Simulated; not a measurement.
**Run report: C$_{2}$H$_{7}$BOSi, nudged elastic band (part 1 of 2)**

The run: nudged elastic band of C$_{2}$H$_{7}$BOSi. Method and program: RKS PBE0-D4/def2-SVP.

It belongs to a series of runs on one base structure; here: band between the two ends. Figures and captions count atoms from 1; the log counts them from 0 in places.

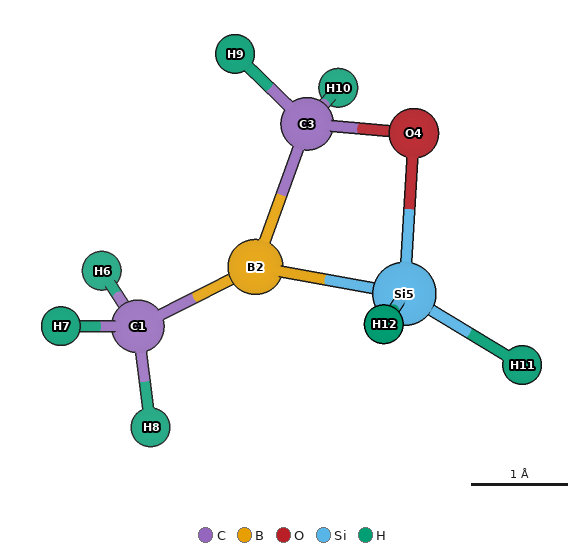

**Figure 1.** The input geometry (ball-and-stick view, seen at a tilt; atoms are numbered from 1 in the order of the input).

## Key numbers

- outcome: converged
- highest image above the start: 2.339 eV
- highest image above the end: 1.091 eV
- hardware: 2 threads of AMD EPYC (Zen 5), 16 GiB of memory available, shared host
- wall time: 2.2 min (CPU time 4.3 min)
- peak memory: 0.27 GiB

Whether the highest image is a saddle point, and of what order, was not checked.

## Input file
```yaml
crystal:
  periodic: [false, false, false]
  atoms:
    - { symbol: C, position_ang: [-1.207949, 0.140429, 1.417653] }
    - { symbol: B, position_ang: [-0.196752, 0.078032, 0.247285] }
    - { symbol: C, position_ang: [1.121939, -0.782982, 0.041225] }
    - { symbol: O, position_ang: [1.523768, -0.43451, -1.297134] }
    - { symbol: Si, position_ang: [0.270709, 0.673101, -1.631739] }
    - { symbol: H, position_ang: [-0.808746, -0.1938, 2.387941] }
    - { symbol: H, position_ang: [-2.010262, -0.573093, 1.13877] }
    - { symbol: H, position_ang: [-1.705036, 1.115405, 1.529607] }
    - { symbol: H, position_ang: [0.957985, -1.876172, 0.139191] }
    - { symbol: H, position_ang: [1.915546, -0.533182, 0.776468] }
    - { symbol: H, position_ang: [0.775719, 2.058477, -1.901886] }
    - { symbol: H, position_ang: [-0.55992, 0.272894, -2.813481] }
basis:
  gaussian: { orbitals: def2-SVP }
hamiltonian:
  xc: pbe0
  dispersion: d4
neb:
  order_check: false
  images: 9
  f_tol: 0.05
  max_iterations: 60
  final_atoms:
    - { symbol: C, position_ang: [-1.4572505, 0.09434093, 1.43988038] }
    - { symbol: B, position_ang: [-0.31647727, -0.02448307, 0.36324584] }
    - { symbol: C, position_ang: [0.87887475, -0.84071192, 0.2487042] }
    - { symbol: O, position_ang: [1.55422308, -0.58383134, -1.08491442] }
    - { symbol: Si, position_ang: [0.19613274, 0.65231211, -1.41579107] }
    - { symbol: H, position_ang: [-1.27854514, -0.56571024, 2.30390165] }
    - { symbol: H, position_ang: [-2.44049383, -0.1726098, 1.01669339] }
    - { symbol: H, position_ang: [-1.55061077, 1.12464444, 1.82225091] }
    - { symbol: H, position_ang: [1.39933259, -1.65037154, 0.76818898] }
    - { symbol: H, position_ang: [2.43786278, -0.2025457, -0.96537688] }
    - { symbol: H, position_ang: [0.99860495, 1.88921359, -1.71693346] }
    - { symbol: H, position_ang: [-0.34465236, 0.22435154, -2.74594951] }
  initial_path:
    images:
      - { positions_ang: [[-1.207949, 0.140429, 1.417653], [-0.196752, 0.078032, 0.247285], [1.121939, -0.782982, 0.041225], [1.523768, -0.43451, -1.297134], [0.270709, 0.673101, -1.631739], [-0.808746, -0.1938, 2.387941], [-2.010262, -0.573093, 1.13877], [-1.705036, 1.115405, 1.529607], [0.957985, -1.876172, 0.139191], [1.915546, -0.533182, 0.776468], [0.775719, 2.058477, -1.901886], [-0.55992, 0.272894, -2.813481]] }
      - { positions_ang: [[-1.22947071, 0.13477777, 1.39686464], [-0.16606762, 0.1152408, 0.28493825], [1.13061583, -0.77356355, 0.06271137], [1.53189533, -0.45016146, -1.27658741], [0.27501485, 0.66838321, -1.59013488], [-0.86717235, -0.16224628, 2.38117221], [-2.00147353, -0.59178275, 1.0930755], [-1.74157338, 1.11795701, 1.47020703], [0.94660056, -1.85594053, 0.18734741], [2.00758048, -0.56260272, 0.57481547], [0.79219928, 2.04480763, -1.84314808], [-0.60114774, 0.25972987, -2.70736151]] }
      - { positions_ang: [[-1.25099242, 0.12912654, 1.37607629], [-0.13538325, 0.15244959, 0.3225915], [1.13929266, -0.76414509, 0.08419774], [1.54002266, -0.46581292, -1.25604082], [0.27932069, 0.66366541, -1.54853076], [-0.92559869, -0.13069256, 2.37440342], [-1.99268505, -0.61047249, 1.047381], [-1.77811076, 1.12050902, 1.41080706], [0.93521611, -1.83570905, 0.23550383], [2.09961497, -0.59202344, 0.37316293], [0.80867957, 2.03113825, -1.78441015], [-0.64237547, 0.24656575, -2.60124203]] }
      - { positions_ang: [[-1.27251413, 0.12347531, 1.35528793], [-0.10469887, 0.18965839, 0.36024474], [1.14796949, -0.75472664, 0.1056841], [1.54814998, -0.48146438, -1.23549423], [0.28362654, 0.65894762, -1.50692664], [-0.98402504, -0.09913884, 2.36763464], [-1.98389658, -0.62916224, 1.00168649], [-1.81464815, 1.12306104, 1.35140709], [0.92383167, -1.81547758, 0.28366024], [2.19164945, -0.62144416, 0.1715104], [0.82515985, 2.01746888, -1.72567223], [-0.68360321, 0.23340162, -2.49512254]] }
      - { positions_ang: [[-1.29403584, 0.11782407, 1.33449958], [-0.0740145, 0.22686718, 0.39789799], [1.15664631, -0.74530819, 0.12717047], [1.55627731, -0.49711584, -1.21494764], [0.28793238, 0.65422982, -1.46532252], [-1.04245139, -0.06758512, 2.36086585], [-1.9751081, -0.64785198, 0.95599199], [-1.85118553, 1.12561305, 1.29200712], [0.91244722, -1.79524611, 0.33181665], [2.28368394, -0.65086488, -0.03014213], [0.84164013, 2.00379951, -1.66693431], [-0.72483094, 0.22023749, -2.38900306]] }
      - { positions_ang: [[-1.31555755, 0.11217284, 1.31371122], [-0.04333012, 0.26407598, 0.43555124], [1.16532314, -0.73588974, 0.14865684], [1.56440464, -0.5127673, -1.19440104], [0.29223823, 0.64951203, -1.4237184], [-1.10087774, -0.0360314, 2.35409706], [-1.96631963, -0.66654173, 0.91029749], [-1.88772291, 1.12816506, 1.23260715], [0.90106278, -1.77501463, 0.37997307], [2.37571842, -0.6802856, -0.23179467], [0.85812041, 1.99013013, -1.60819638], [-0.76605868, 0.20707337, -2.28288357]] }
      - { positions_ang: [[-1.34389614, 0.10860646, 1.33894505], [-0.09795955, 0.20636417, 0.42109016], [1.10803346, -0.75685417, 0.16866631], [1.56236833, -0.52698011, -1.17250372], [0.27301713, 0.65007204, -1.42213294], [-1.13641122, -0.14196717, 2.34405798], [-2.06115447, -0.56775534, 0.93157667], [-1.82030048, 1.12746094, 1.3505359], [1.00071674, -1.75008601, 0.45761625], [2.38814729, -0.58473762, -0.37851111], [0.88621732, 1.96994682, -1.6299438], [-0.68177742, 0.210529, -2.37549676]] }
      - { positions_ang: [[-1.37223473, 0.10504008, 1.36417888], [-0.15258898, 0.14865236, 0.40662908], [1.05074378, -0.77781861, 0.18867578], [1.56033202, -0.54119292, -1.15060639], [0.25379603, 0.65063206, -1.42054747], [-1.1719447, -0.24790294, 2.3340189], [-2.15598931, -0.46896896, 0.95285585], [-1.75287805, 1.12675681, 1.46846465], [1.1003707, -1.7251574, 0.53525943], [2.40057616, -0.48918964, -0.52522755], [0.91431423, 1.94976351, -1.65169121], [-0.59749615, 0.21398464, -2.46810995]] }
      - { positions_ang: [[-1.40057332, 0.1014737, 1.38941272], [-0.20721841, 0.09094055, 0.392168], [0.99345411, -0.79878304, 0.20868525], [1.55829571, -0.55540573, -1.12870907], [0.23457493, 0.65119208, -1.418962], [-1.20747818, -0.3538387, 2.32397981], [-2.25082415, -0.37018257, 0.97413503], [-1.68545562, 1.12605269, 1.58639341], [1.20002466, -1.70022878, 0.61290262], [2.41300503, -0.39364166, -0.67194399], [0.94241113, 1.9295802, -1.67343863], [-0.51321489, 0.21744027, -2.56072314]] }
      - { positions_ang: [[-1.42891191, 0.09790731, 1.41464655], [-0.26184784, 0.03322874, 0.37770692], [0.93616443, -0.81974748, 0.22869473], [1.5562594, -0.56961854, -1.10681174], [0.21535384, 0.65175209, -1.41737654], [-1.24301166, -0.45977447, 2.31394073], [-2.34565899, -0.27139619, 0.99541421], [-1.6180332, 1.12534857, 1.70432216], [1.29967862, -1.67530016, 0.6905458], [2.42543391, -0.29809368, -0.81866044], [0.97050804, 1.9093969, -1.69518604], [-0.42893363, 0.2208959, -2.65333633]] }
      - { positions_ang: [[-1.4572505, 0.09434093, 1.43988038], [-0.31647727, -0.02448307, 0.36324584], [0.87887475, -0.84071192, 0.2487042], [1.55422308, -0.58383134, -1.08491442], [0.19613274, 0.65231211, -1.41579107], [-1.27854514, -0.56571024, 2.30390165], [-2.44049383, -0.1726098, 1.01669339], [-1.55061077, 1.12464444, 1.82225091], [1.39933259, -1.65037154, 0.76818898], [2.43786278, -0.2025457, -0.96537688], [0.99860495, 1.88921359, -1.71693346], [-0.34465236, 0.22435154, -2.74594951]] }
```

Command:
```bash
dft run input.yaml --threads 2 --pin off --max-ram 3072MiB --backend cpu --events-out ev --progress --plain --runs-dir out
```

## What the program printed
```
Engine: dft, x86_64-unknown-linux-gnu
Functional definition: PBE0
  parameter a = 0.25
  parameter kappa = 0.804
  parameter beta = 0.06672455060314922
  exchange = (1 - a)*pbe_x(kappa = kappa, mu = beta*pi^2/3) + a*exact_x
  correlation = pbe_c(beta = beta)
1189 factors; integrals over basis functions are off by at most 3.6e-4 eV
mean field evaluation 1: about -12766.5641 eV, gradient 5.5e1 eV
mean field evaluation 2: about -12761.1251 eV, gradient 7.5e1 eV
mean field evaluation 4: about -12773.3017 eV, gradient 2.8e0 eV
mean field evaluation 8: about -12773.3447 eV, gradient 4.9e-2 eV
mean field -12773.34471625 eV, -469.4117602383 hartree, gradient 2.2e-5 eV, S^2 0.000000; 0 other end points of the search recorded, 0 dependent functions left out
the calculation of the forces begins
reference -12773.34474569 eV, -469.4117613200 hartree; 23, 23 occupied and 86, 86 virtual orbitals, 1189 factors
1191 factors; integrals over basis functions are off by at most 1.0e-3 eV
mean field evaluation 16: about -12764.6164 eV, gradient 5.4e1 eV
mean field -12772.09304195 eV, -469.3657620562 hartree, gradient 7.0e-5 eV, S^2 0.000000; 0 other end points of the search recorded, 0 dependent functions left out
[... from here on the field's lines of each further geometry are left out, up to the last ...]
NEB iter   1: max|band force component| = 5.819e0 eV/Å  barrier→ = 3.8662 eV  barrier← = 2.6183 eV  Δτ_max = 0.1956 Å  (289 SCF iters)
NEB iter   2: max|band force component| = 3.361e0 eV/Å  barrier→ = 2.9118 eV  barrier← = 1.6640 eV  Δτ_max = 0.2000 Å  (272 SCF iters)
NEB iter   3: max|band force component| = 1.976e0 eV/Å  barrier→ = 2.3089 eV  barrier← = 1.0611 eV  Δτ_max = 0.2000 Å  (269 SCF iters)
NEB iter   4: max|band force component| = 1.775e0 eV/Å  barrier→ = 2.4433 eV  barrier← = 1.1955 eV  Δτ_max = 0.2000 Å  (267 SCF iters)
NEB iter   5: max|band force component| = 6.709e-1 eV/Å  barrier→ = 2.3730 eV  barrier← = 1.1252 eV  Δτ_max = 0.1054 Å  (271 SCF iters)
NEB iter   6: max|band force component| = 3.834e-1 eV/Å  barrier→ = 2.3463 eV  barrier← = 1.0985 eV  CI = image 5  Δτ_max = 0.0441 Å  (267 SCF iters)
NEB iter   7: max|band force component| = 1.900e-1 eV/Å  barrier→ = 2.3433 eV  barrier← = 1.0954 eV  CI = image 5  Δτ_max = 0.0374 Å  (271 SCF iters)
NEB iter   8: max|band force component| = 9.038e-2 eV/Å  barrier→ = 2.3428 eV  barrier← = 1.0949 eV  CI = image 5  Δτ_max = 0.0393 Å  (270 SCF iters)
NEB iter   9: max|band force component| = 7.282e-2 eV/Å  barrier→ = 2.3412 eV  barrier← = 1.0934 eV  CI = image 5  Δτ_max = 0.0684 Å  (270 SCF iters)
NEB iter  10: max|band force component| = 1.387e-1 eV/Å  barrier→ = 2.3398 eV  barrier← = 1.0920 eV  CI = image 5  Δτ_max = 0.0341 Å  (262 SCF iters)
NEB iter  11: max|band force component| = 1.803e-1 eV/Å  barrier→ = 2.3393 eV  barrier← = 1.0915 eV  CI = image 5  Δτ_max = 0.0171 Å  (263 SCF iters)
NEB iter  12: max|band force component| = 8.070e-2 eV/Å  barrier→ = 2.3391 eV  barrier← = 1.0913 eV  CI = image 5  Δτ_max = 0.0342 Å  (238 SCF iters)
NEB iter  13: max|band force component| = 5.819e-2 eV/Å  barrier→ = 2.3388 eV  barrier← = 1.0910 eV  CI = image 5  Δτ_max = 0.0342 Å  (262 SCF iters)
the calculation of the forces begins
reference -12772.07980838 eV, -469.3652757312 hartree; 23, 23 occupied and 86, 86 virtual orbitals, 1190 factors
1189 factors; integrals over basis functions are off by at most 1.2e-3 eV
mean field evaluation 1120: about -12764.6333 eV, gradient 5.1e1 eV
mean field -12771.00792815 eV, -469.3258848593 hartree, gradient 1.9e-5 eV, S^2 0.000000; 1 other end points of the search recorded, 0 dependent functions left out
the calculation of the forces begins
reference -12771.00795669 eV, -469.3258859083 hartree; 23, 23 occupied and 86, 86 virtual orbitals, 1189 factors
NEB iter  14: max|band force component| = 4.622e-2 eV/Å  barrier→ = 2.3388 eV  barrier← = 1.0909 eV  CI = image 5  Δτ_max = 0.0000 Å  (471 SCF iters)
```
